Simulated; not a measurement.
# Ag/LiH/Ag, plane by plane

A film of LiH between Ag on both sides, with empty space beyond the electrodes. The picture shows the structure after relaxing the atoms with PBE.

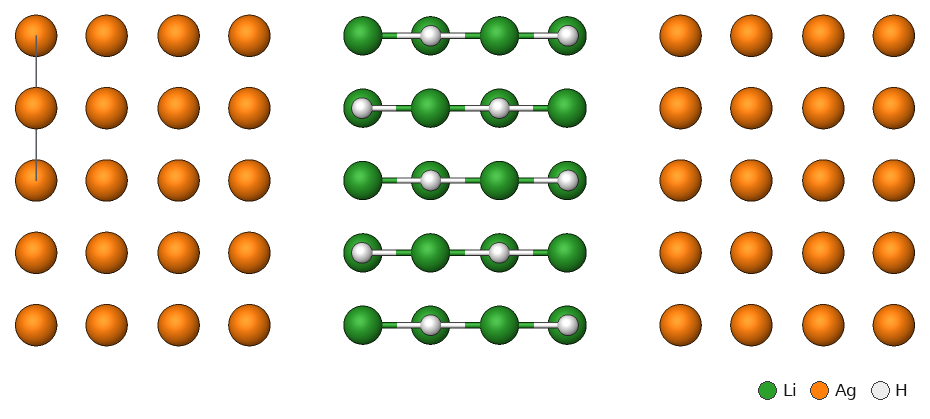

LiH has the rock-salt structure here. Left to right the picture shows four planes of Ag, four planes that hold Li and H, and four planes of Ag. From its first to its last plane the LiH film measures 5.88 Å. On both sides the electrode's nearest plane stands 3.24 Å away. To share one net in the plane, the materials are stretched (+) or compressed (−) along the interface: LiH by +3.5 %.

```
plane         atoms  distance to the next (Å)
    1          2 Ag                      2.02
    2          2 Ag                      2.07
    3          2 Ag                      2.03
    4          2 Ag                      3.24
    5  2 H and 2 Li                      1.96
    6  2 H and 2 Li                      1.97
    7  2 H and 2 Li                      1.96
    8  2 H and 2 Li                      3.24
    9          2 Ag                      2.03
   10          2 Ag                      2.07
   11          2 Ag                      2.02
   12          2 Ag
```

Run time: 4.6 s on 1 × NVIDIA GB200 with 8 threads of Arm Neoverse V2, shared host (relaxation of atoms, PBE, LiAg2H, 32 atoms, k-mesh 6×6×1, cutoff 420 eV).
